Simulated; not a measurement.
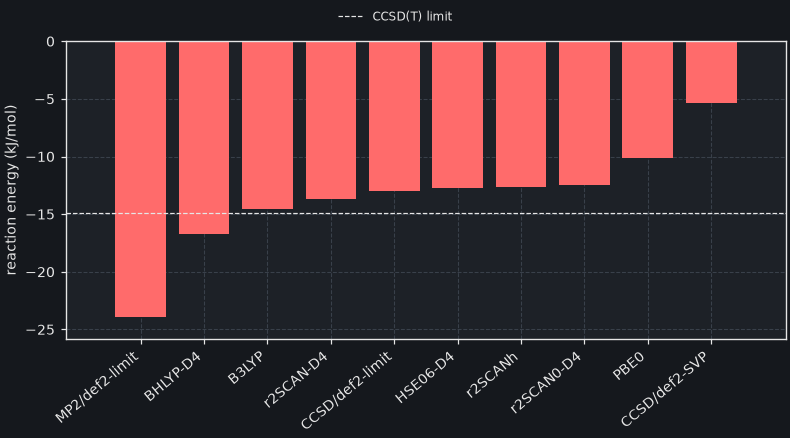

Electronic reaction energy of AlPNH₅ (N[PH][AlH2]) + H₂Te ([TeH2]) → PNH₄Te (NP[TeH]) + AlH₃ ([AlH3]) (SMILES in brackets) at several levels (functionals in def2-TZVPP unless a basis is named), isolated molecules at PBE0-D4 triple-zeta geometries, minima by their frequencies, no zero-point or thermal terms. The line is frozen-core CCSD(T) at the basis limit (MP2 extrapolated from triple and quadruple zeta, plus CCSD(T) less MP2 in a smaller set). No dispersion term is added to B3LYP, r2SCANh and PBE0. The distance of CCSD/def2-SVP to the limit includes basis error. Core potentials past Kr. The limit lies 6.5 kJ/mol from CCSD(T)/def2-TZVPP, so the line itself is uncertain by a part of that.

Q: What do zero-point energy and temperature add?

A: Zero-point change 2.1 kJ/mol; at 298.15 K and 1 bar the CCSD(T) limit plus thermal terms gives an enthalpy of reaction of −13.8 and a free energy of −9.3 kJ/mol (harmonic PBE0-D4 modes, ideal gas).

Q: Give the values.

A:
```tsv
level	kJ/mol	less CCSD(T) limit
MP2/def2-limit	−23.9	−9.1
BHLYP-D4	−16.8	−1.9
B3LYP	−14.5	0.3
r2SCAN-D4	−13.7	1.2
CCSD/def2-limit	−13.0	1.9
HSE06-D4	−12.7	2.1
r2SCANh	−12.6	2.2
r2SCAN0-D4	−12.5	2.4
PBE0	−10.1	4.7
CCSD/def2-SVP	−5.4	9.5
CCSD(T) limit	−14.9	0.0
```

Known limits of this run: outer-core shells are correlated without core-valence functions, which makes the correlated values less sure; spin-orbit coupling is left out, and with Te it can shift these values.
